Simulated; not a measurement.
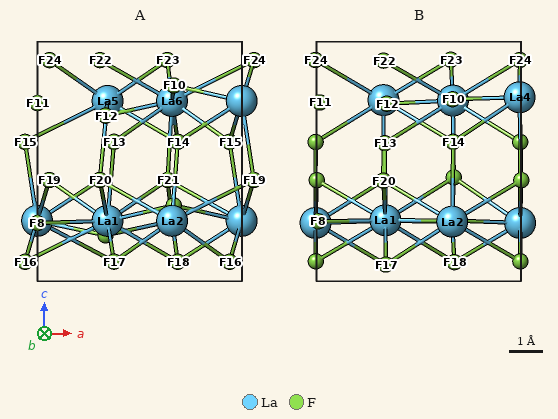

Two geometries of a crystal of LaF3 (a generated structure, set up in P1), drawn at one scale. One is the start of a relaxation, the other its converged end. Style: ball-and-stick. Shown: the cell of the calculation, along the b axis.

Theory: DFT PBE, scalar-relativistic, plane waves, PAW. (plane-wave cutoff 420 eV; k-point mesh 2 × 2 × 2; occupations gaussian; smearing width 0.02 eV; no spin polarisation; atoms relaxed in a fixed cell; force threshold 0.03 eV/Å; at most 25 steps)

> Which one is relaxed?

Structure A is the relaxed one. Over 4 accepted moves (5 points after the start) the energy falls by 39.8 meV per atom. Largest force component: 1.4 eV/Å at the start, 0.02 eV/Å at the end. 1 step only repeated the SCF at the same geometry. The atom that moves furthest is an F atom (0.47 Å along +c). Largest moves by element: F 0.47 Å, La 0.14 Å. The cell doesn't change. Among the contacts that change: F–La 2.587 → 3.053 Å, F–La 2.669 → 3.108 Å, F–La 2.722 → 3.107 Å, F–La 2.731 → 3.058 Å. Bond angles that change, for instance: La–F–La 121.2° → 105.9°, La–F–La 121.1° → 106.9°, La–F–La 120.4° → 107.0°. The space group (tolerance 0.01 Å) goes from P1 (No. 1) to P3c1 (No. 158). Cost: 23 s on 8 threads of Arm Neoverse V1, with other jobs on the host, peak memory 1.7 GiB.
